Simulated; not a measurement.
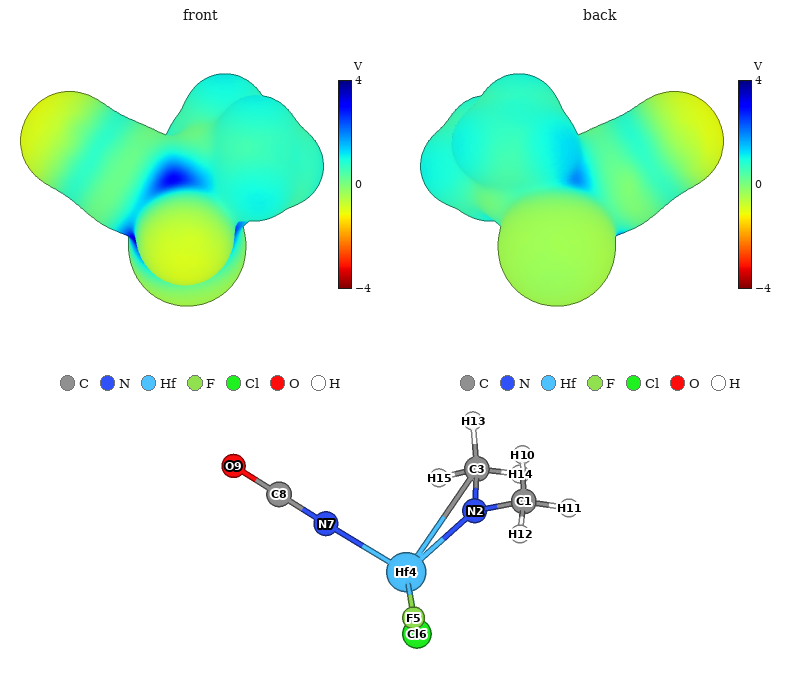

Figure 1: C₃H₆ClFHfN₂O. The electrostatic potential painted on the density surface at 0.002 e/bohr³, seen from the front and from behind; red is negative and blue positive. The bare structure is drawn below in the same view.

Geometry: PBE0-D4/def2-TZVP; core potentials replace the inner electrons of Hf.

Theory: RKS PBE0-D4/def2-TZVPP.

| atom | x (Å) | y (Å) | z (Å) |
| --- | --- | --- | --- |
| C | 0.2008 | 1.4533 | 1.5343 |
| N | 0.0303 | 0.2757 | 0.7174 |
| C | 1.0471 | -0.7318 | 0.9336 |
| Hf | -1.3825 | -0.1639 | -0.6200 |
| F | -2.5196 | 1.3554 | -0.7328 |
| Cl | -2.5086 | -2.1007 | 0.1281 |
| N | -0.4318 | -0.5669 | -2.3808 |
| C | 0.1446 | -0.7919 | -3.4100 |
| O | 0.7028 | -1.0110 | -4.4085 |
| H | 1.1659 | 1.9373 | 1.3355 |
| H | 0.1671 | 1.2031 | 2.6026 |
| H | -0.5881 | 2.1813 | 1.3337 |
| H | 2.0473 | -0.3489 | 0.6944 |
| H | 1.0488 | -1.0812 | 1.9737 |
| H | 0.8760 | -1.6100 | 0.2988 |

> Where is the surface potential most negative and most positive?

The most negative region (about −1.0 V) lies over O9, the most positive (about +3.4 V) over Hf4. O9 is a likely acceptor of a hydrogen bond.

Timing: the PBE0-D4/def2-TZVPP single point behind this (15 atoms in its input) took 7 s of wall time on one NVIDIA H100 GPU, with 2 threads (processor not recorded). Launch command: `dft run in.yaml --threads 2 --pin off --events-out ev --progress --plain --max-ram 32768MiB --backend cuda --devices 0, --max-vram 18GiB`. The GPU was shared, so the time is rough. The program was a development build.
